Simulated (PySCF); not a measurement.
```xyz
17
charge 0, multiplicity 1
C     0.6487   -1.9481   -1.0190
Ge    0.3868   -0.6519    0.5701
Ge    2.2236    0.9512    0.2218
C    -1.2918    0.5043    0.6460
Si   -1.7029    1.0743   -1.0688
H     1.6791   -1.7485   -1.3071
H     0.5494   -3.0216   -0.9545
H     0.0890   -1.5318   -1.8033
H    -0.0186   -1.5291    1.8951
H     2.8693    0.4810   -1.0034
H     3.4180    0.7515    1.1399
H     1.7916    2.5067    0.2837
H    -2.1254    0.0241    1.1234
H    -1.2271    1.3400    1.3581
H    -0.4802    1.3857   -1.7665
H    -2.7322    2.1071   -1.1496
H    -2.0503   -0.0809   -2.0310
```

Geometry: a frame of a GFN2-xTB molecular-dynamics simulation, not a minimum.

Work out the structure from the coordinates.

Formula C2H12Ge2Si. As SMILES it reads `[CH3][Ge@@H]([GeH3])[CH2][SiH3]`. Among its groups: Si–H bond. Coordination, clear cases only: 1 Ge tetrahedral.

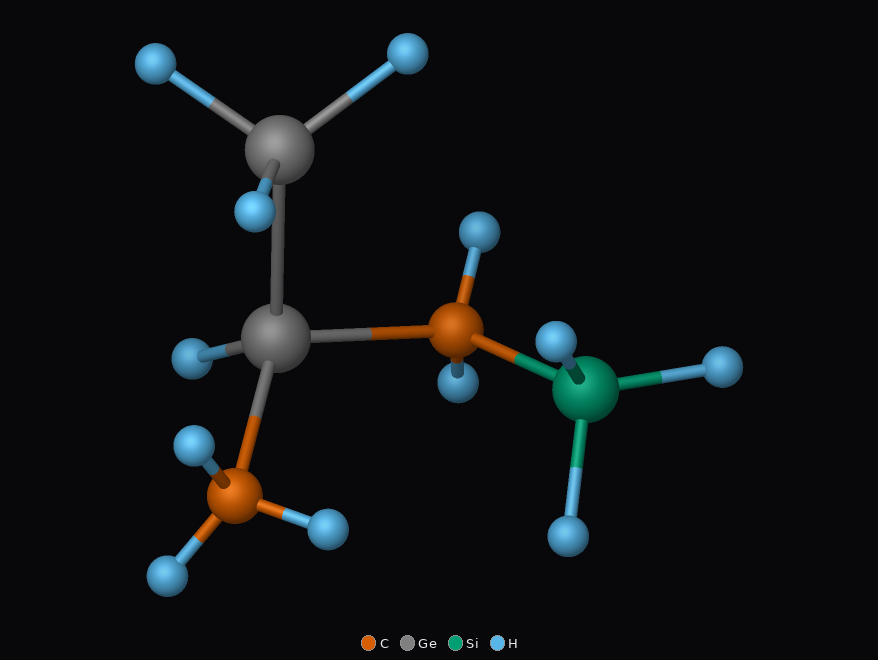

Time and hardware: the PBE0/pcSseg-1 NMR shielding run behind this (17 atoms in its input) took 91 s of wall time on one thread (processor not recorded).
